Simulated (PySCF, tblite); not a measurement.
# C₂H₈BrFGe₂: geometry, infrared bands and NMR shifts

What infrared bands and NMR shifts should C₂H₈BrFGe₂ (`F[C@H]([GeH3])[CH2][GeH2][Br]`) show?

The runs use tblite 0.8.0 and PySCF 2.14.0, with density-fitted response routines of our own; the level of theory stands in each step. All values are computed, except where a source is named. Atoms count from 0, in the outputs and in this text.

## 1. Starting geometry

14 atoms, charge 0, multiplicity 1; geometry from: force field or distance geometry start.

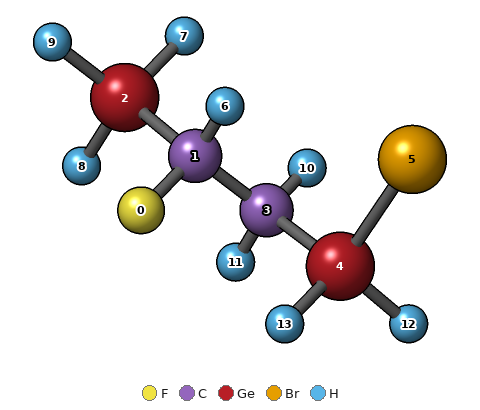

As it starts; fluorine yellow, carbon purple, germanium red, bromine amber, hydrogen blue, atoms numbered.

## 2. Optimising the geometry with GFN2-xTB

What the job is given:

```
{"job": {"kind": "relax", "xc": "GFN2-xTB", "basis": "xTB"}, "charge": 0, "multiplicity": 1}
F     -0.162700    -0.610800     1.696200
C     -0.546800     0.019500     0.509000
Ge    -2.195700    -0.781700    -0.113100
C      0.552500    -0.144200    -0.539200
Ge     2.202800     0.713200     0.052200
Br     1.849300     3.005600     0.259300
H     -0.719500     1.096300     0.711500
H     -2.635700    -0.070000    -1.422400
H     -1.978500    -2.291200    -0.386600
H     -3.308800    -0.600300     0.965200
H      0.230200     0.307400    -1.490800
H      0.752700    -1.233600    -0.697800
H      3.302400     0.464800    -1.003900
H      2.657100     0.124500     1.403400
```

Command:

```sh
OMP_NUM_THREADS=1 python probes_run.py task.json out
```

The driver reads the jobs from task.json and runs them one after another.

Log:

```text
step      E/eV     max force
  0    -572.97744    1.658
  1    -573.06574    0.896
  2    -573.14083    0.566
  3    -573.15634    0.363
  4    -573.16932    0.263
  5    -573.17501    0.251
  6    -573.18389    0.360
  7    -573.19036    0.283
  8    -573.19566    0.236
  9    -573.19880    0.160
 10    -573.20107    0.137
 11    -573.20288    0.110
 12    -573.20457    0.104
 13    -573.20594    0.085
 14    -573.20682    0.070
 15    -573.20732    0.057
 16    -573.20781    0.064
 17    -573.20849    0.074
 18    -573.20932    0.092
 19    -573.21008    0.078
 20    -573.21067    0.065
 21    -573.21130    0.070
 22    -573.21223    0.106
 23    -573.21355    0.139
 24    -573.21497    0.116
 25    -573.21602    0.085
 26    -573.21673    0.081
 27    -573.21746    0.082
 28    -573.21851    0.096
 29    -573.21978    0.100
 30    -573.22100    0.084
 31    -573.22210    0.081
 32    -573.22324    0.109
 33    -573.22445    0.130
 34    -573.22553    0.102
 35    -573.22623    0.058
 36    -573.22667    0.067
 37    -573.22711    0.076
 38    -573.22768    0.103
 39    -573.22832    0.095
 40    -573.22885    0.055
 41    -573.22923    0.059
 42    -573.22958    0.051
 43    -573.23003    0.083
 44    -573.23056    0.091
 45    -573.23097    0.060
 46    -573.23117    0.033
 47    -573.23129    0.028
 48    -573.23141    0.034
 49    -573.23158    0.049
 50    -573.23179    0.047
 51    -573.23198    0.030
 52    -573.23213    0.034
 53    -573.23232    0.045
 54    -573.23261    0.076
 55    -573.23308    0.098
 56    -573.23363    0.085
 57    -573.23408    0.051
 58    -573.23435    0.049
 59    -573.23458    0.043
 60    -573.23489    0.062
 61    -573.23524    0.058
 62    -573.23554    0.040
 63    -573.23575    0.039
 64    -573.23593    0.035
 65    -573.23611    0.036
 66    -573.23623    0.025
 67    -573.23630    0.020
 68    -573.23634    0.019
 69    -573.23638    0.020
 70    -573.23641    0.014
 71    -573.23643    0.009
```

Relaxation path: (not every step is listed)

```csv
step,energy from step 0 (eV),largest force (eV/Å)
0,0.0000,1.6581
1,-0.0883,0.8962
2,-0.1634,0.5663
3,-0.1789,0.3631
4,-0.1919,0.2632
5,-0.1976,0.2508
6,-0.2065,0.3605
7,-0.2129,0.2831
8,-0.2182,0.2360
13,-0.2285,0.0851
18,-0.2319,0.0915
23,-0.2361,0.1387
28,-0.2411,0.0955
33,-0.2470,0.1303
38,-0.2502,0.1029
43,-0.2526,0.0827
48,-0.2540,0.0344
53,-0.2549,0.0447
58,-0.2569,0.0493
63,-0.2583,0.0394
66,-0.2588,0.0249
67,-0.2589,0.0204
68,-0.2589,0.0190
69,-0.2589,0.0200
70,-0.2590,0.0140
71,-0.2590,0.0091
```

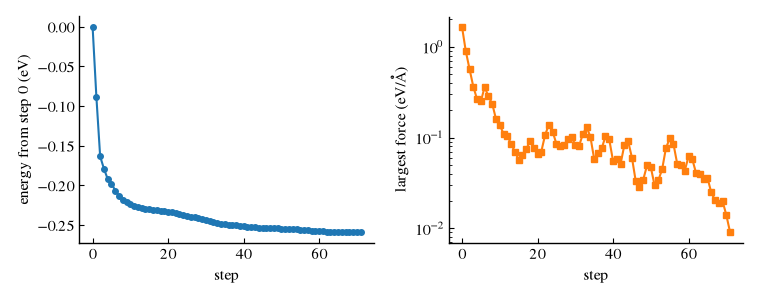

Energy and force, step by step.

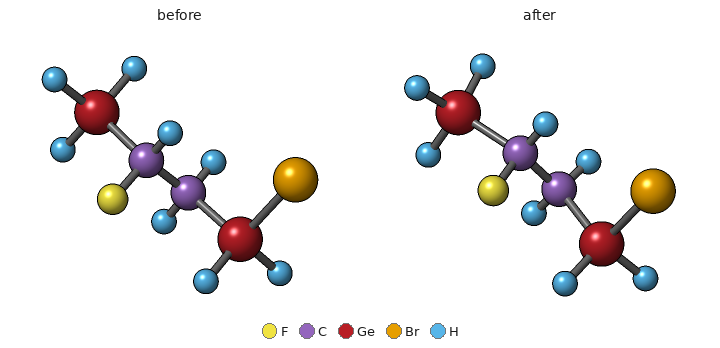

The geometry before (left) and after (right).

Close pairs (by a distance rule), those that changed most:

```csv
bond,before (Å),after (Å),change (Å)
Ge2–H9,1.560,1.489,-0.071
Ge2–H7,1.554,1.493,-0.060
Ge2–H8,1.549,1.494,-0.055
C1–Ge2,1.936,1.990,+0.054
Ge4–Br5,2.329,2.277,-0.052
C3–Ge4,1.952,1.992,+0.040
Ge4–H13,1.542,1.505,-0.038
Ge4–H12,1.545,1.517,-0.028
```

The final coordinates are the input of the step that follows.

## 3. Infrared spectrum with GFN2-xTB

What the job is given:

```
{"job": {"kind": "ir", "xc": "GFN2-xTB", "basis": "xTB"}, "charge": 0, "multiplicity": 1}
F     -0.138704    -0.228727     1.569259
C     -0.591337     0.177554     0.304698
Ge    -2.252095    -0.859573    -0.049215
C      0.537125    -0.069127    -0.671813
Ge     2.238827     0.580796     0.133231
Br     1.976214     2.805664     0.541052
H     -0.789627     1.250466     0.407149
H     -2.909939    -0.371172    -1.297783
H     -1.872637    -2.293152    -0.231848
H     -3.183045    -0.730762     1.105870
H      0.330353     0.439174    -1.614921
H      0.632237    -1.136769    -0.877537
H      3.412238     0.484637    -0.823448
H      2.609710    -0.049480     1.448295
```

Log:

```text
mode    cm-1     km/mol
  1      35.6      1.50
  2      41.5      4.15
  3      93.4      0.39
  4     112.2      2.73
  5     124.2      0.11
  6     184.9     10.42
  7     221.0      9.39
  8     294.4      7.37
  9     372.3     18.08
 10     425.2     30.21
 11     496.4     93.55
 12     516.1     50.24
 13     575.3     10.09
 14     583.1     19.13
 15     645.7    398.51
 16     691.7     89.84
 17     746.1    424.15
 18     781.6     86.86
 19     811.0    228.04
 20     835.2     99.77
 21     844.1     85.10
 22     915.6     97.25
 23    1038.5     18.61
 24    1106.3     21.89
 25    1163.8     37.97
 26    1234.4      2.43
 27    1284.3      7.87
 28    1434.0      3.39
 29    1868.0    265.43
 30    1970.0    313.99
 31    2005.5    104.60
 32    2090.5    397.84
 33    2113.3    382.54
 34    2902.4     32.25
 35    2954.4     30.30
 36    2968.2     14.08
```

Which atoms move in the most intense modes:

```csv
cm⁻¹,km/mol,atoms
646,398.5,"H12 36 %, H13 31 %, C1 14 %"
746,424.1,"H8 32 %, H7 31 %, H9 30 %"
811,228.0,"H13 50 %, H12 46 %"
1868,265.4,"H12 87 %, H13 12 %"
1970,314.0,"H13 87 %, H12 11 %"
2006,104.6,"H8 41 %, H7 37 %, H9 21 %"
2090,397.8,"H8 51 %, H7 46 %"
2113,382.5,"H9 77 %, H7 15 %"
```

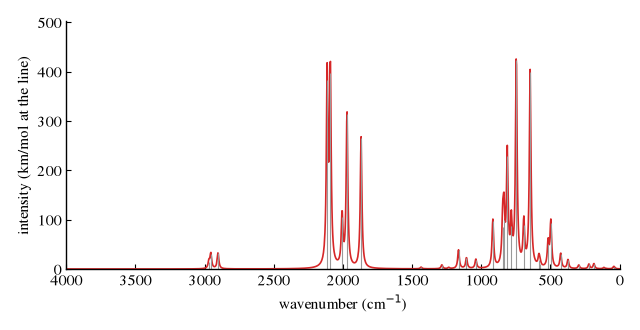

The infrared spectrum from these modes, unscaled. Lines are broadened to a width of 14 cm⁻¹ (Lorentzian).

## 4. Shielding tensors: PBE0/pcSseg-1

Settings changed since step 3:

```diff
@@ -1,2 +1,2 @@
-{"job": {"kind": "ir", "xc": "GFN2-xTB", "basis": "xTB"}, "charge": 0, "multiplicity": 1}
+{"job": {"kind": "nmr", "xc": "PBE0", "basis": "pcSseg-1"}, "charge": 0, "multiplicity": 1}
 F     -0.138704    -0.228727     1.569259
```

With the program's defaults for keys left out, this is: GIAO PBE0/pcSseg-1 NMR shielding, non-relativistic, gas phase.

Log:

```text
coarse grid: 57600 points
cycle   1  E = -6907.1801875666  dE = -2.124e+00  |g| = 1.429e+00  |ddm| = 3.612e+00
cycle   2  E = -6907.1221453436  dE =  5.804e-02  |g| = 1.381e+00  |ddm| = 1.320e+00
cycle   3  E = -6907.2977525484  dE = -1.756e-01  |g| = 2.420e-01  |ddm| = 8.963e-01
cycle   4  E = -6907.3043807676  dE = -6.628e-03  |g| = 8.091e-02  |ddm| = 1.643e-01
cycle   5  E = -6907.3051512322  dE = -7.705e-04  |g| = 1.611e-02  |ddm| = 5.342e-02
cycle   6  E = -6907.3051877397  dE = -3.651e-05  |g| = 2.688e-03  |ddm| = 1.116e-02
cycle   7  E = -6907.3051889277  dE = -1.188e-06  |g| = 9.912e-04  |ddm| = 3.347e-03
final grid: 116152 points
cycle   8  E = -6907.3051594897  dE =  9.228e-08  |g| = 1.270e-03  |ddm| = 2.569e-03
cycle   9  E = -6907.3051592042  dE =  2.855e-07  |g| = 1.687e-03  |ddm| = 2.630e-03
cycle  10  E = -6907.3051598590  dE = -6.548e-07  |g| = 1.410e-04  |ddm| = 1.485e-03
cycle  11  E = -6907.3051598619  dE = -2.863e-09  |g| = 1.792e-05  |ddm| = 1.008e-04
cycle  12  E = -6907.3051598619  dE = -4.275e-11  |g| = 5.635e-06  |ddm| = 1.676e-05
converged SCF energy = -6907.3051598619

GIAO shielding tensors (ppm)
atom      isotropic    diamagn.    paramagn.     s11        s22        s33       span
  0 F      390.087     477.164     -87.076    325.687    394.610    449.966    124.279
  1 C       98.018     247.543    -149.525     47.665     78.698    167.692    120.027
  2 Ge    1551.399    2754.371   -1202.973   1444.863   1537.675   1671.659    226.796
  3 C      155.042     252.330     -97.288    138.042    155.327    171.757     33.715
  4 Ge    1385.050    2752.605   -1367.555   1244.796   1373.303   1537.050    292.254
  5 Br    2880.034    3124.021    -243.988   2761.751   2929.824   2948.526    186.775
  6 H       26.034      31.351      -5.316     22.036     26.562     29.506      7.470
  7 H       28.011      28.462      -0.451     21.228     23.194     39.610     18.382
  8 H       28.160      28.727      -0.566     21.451     24.131     38.899     17.449
  9 H       27.800      28.323      -0.523     20.872     22.769     39.758     18.886
 10 H       30.035      30.995      -0.960     24.626     29.776     35.705     11.079
 11 H       29.750      31.862      -2.113     23.735     29.868     35.646     11.911
 12 H       26.378      26.928      -0.550     18.361     21.970     38.802     20.441
 13 H       26.112      27.567      -1.454     19.545     21.192     37.600     18.055
```

It took 72 s on 1 thread of Arm Neoverse N1, shared host; peak memory 0.95 GiB.

The references, computed at this level on geometries of the same kind, shield at (ppm): 1H TMS 31.72, 13C TMS 186.9, 19F CFCl3 170.9, 73Ge GeMe4 1331, 79Br HBr 2622. Their shielding less the atom's gives the shift. The references are single molecules in the gas phase, so shifts against H2O, NH3, PH3, H3PO4 or CFCl3 are not on the usual liquid scales and can be off by tens of ppm. Atoms listed in one row are averaged.

```csv
atoms,environment,σ (ppm),δ (ppm)
C1,sp3 CH bonded to F and Ge,98.0,88.9
C3,sp3 CH2 bonded to Ge,155.0,31.9
H6,hydrogen on an sp3 CH bonded to F and Ge,26.03,5.68
H13,"hydrogen on a germanium bonded to C, Br",26.11,5.60
H12,"hydrogen on a germanium bonded to C, Br",26.38,5.34
"H7, H8, H9",hydrogen on a germanium bonded to C,27.99,3.73
H11,hydrogen on an sp3 CH2 bonded to Ge,29.75,1.97
H10,hydrogen on an sp3 CH2 bonded to Ge,30.04,1.68
F0,fluorine on an sp3 carbon,390.1,-219.1
Ge4,"germanium bonded to C, Br, 2 H",1385,-54
Ge2,"germanium bonded to C, 3 H",1551,-220
Br5,bromine bonded to Ge,2880,-258
```

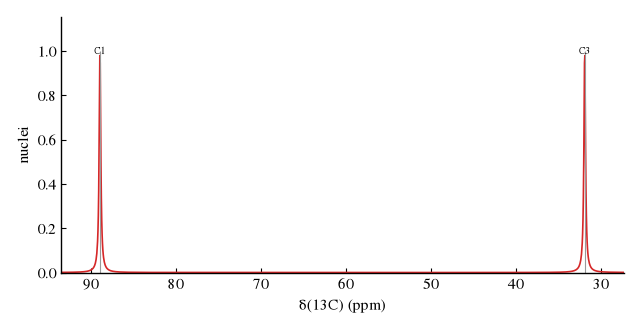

13C lines at the computed shifts, without couplings. Lines are broadened to a width of 0.23 ppm (Lorentzian).

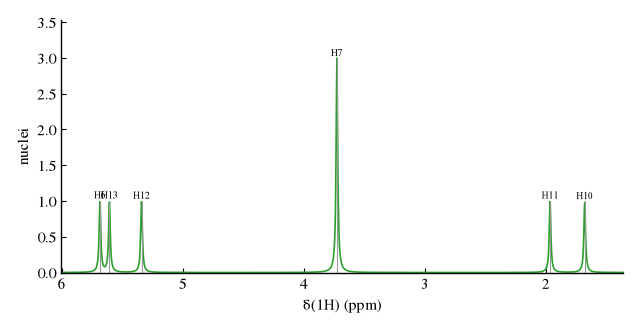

1H lines at the computed shifts, without couplings. Lines are broadened to a width of 0.02 ppm (Lorentzian).

The run also stored atomic charges by several schemes (e):

```csv
atoms,Mulliken,IAO,Hirshfeld,ESP fit
F0,-0.34,-0.33,-0.11,-0.25
C1,-0.10,-0.05,-0.02,0.14
Ge2,0.30,0.48,0.30,0.19
C3,-0.49,-0.51,-0.16,-0.12
Ge4,0.53,0.62,0.33,0.12
Br5,-0.38,-0.27,-0.14,-0.17
```

IAO charges:

F0 -0.33; C1 -0.05; Ge2 0.48; C3 -0.51; Ge4 0.62; Br5 -0.27; H6 0.15; H7 -0.09; H8 -0.09; H9 -0.08; H10 0.16; H11 0.15; H12 -0.09; H13 -0.07

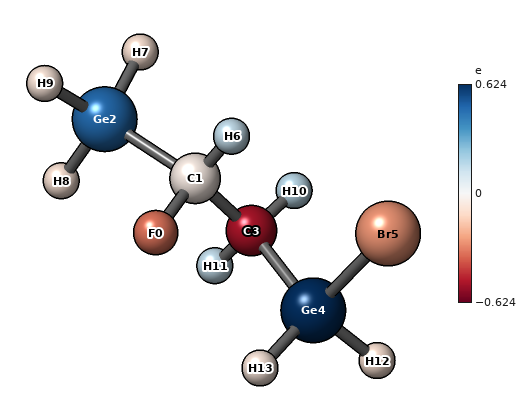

IAO charges, as colours on the atoms.

Mayer bond orders: F0–C1 0.80, C1–Ge2 0.85, C1–C3 0.99, C3–Ge4 0.91, Ge4–Br5 0.91.

## 5. Results

```
                                                              quantity                                   value
                             strongest single infrared mode (GFN2-xTB)                    746 cm⁻¹, 424 km/mol
                                          zero-point energy (GFN2-xTB)                           52.2 kcal/mol
                                13C shifts against TMS (PBE0/pcSseg-1)                          88.9, 31.9 ppm
1H shifts against TMS (PBE0/pcSseg-1, means over atoms taken as alike)  5.68, 5.60, 5.34, 3.73, 1.97, 1.68 ppm
                              19F shifts against CFCl3 (PBE0/pcSseg-1)                              -219.1 ppm
                             73Ge shifts against GeMe4 (PBE0/pcSseg-1)                           -54, -220 ppm
                               79Br shifts against HBr (PBE0/pcSseg-1)                                -258 ppm
```

In words: Relaxing lowered the energy by 0.259 eV in 71 steps; the close pair that moved most is Ge2–H9, from 1.560 to 1.489 Å. All 36 modes are real, so the xTB geometry is a minimum. The strongest single mode, at 746 cm⁻¹, has its largest shares on H8, H7 and H9 (the list is cut at 3 atoms). GFN2-xTB is a fitted tight-binding method: band positions and strengths are rough. Its intensities can rank the bands wrongly. C1 (sp3 CH bonded to F and Ge) lies farthest downfield among carbon, at 88.9 ppm; deshielded by the electronegative neighbour. H6 (hydrogen on an sp3 CH bonded to F and Ge) lies farthest downfield among hydrogen, at 5.68 ppm; its carbon carries F, hence the downfield position. At PBE0/pcSseg-1: The largest span, 292 ppm, is at Ge4, where the paramagnetic term is -1368 ppm. Spin-orbit coupling is left out, which matters for shieldings and couplings at and beside the heavy atoms.
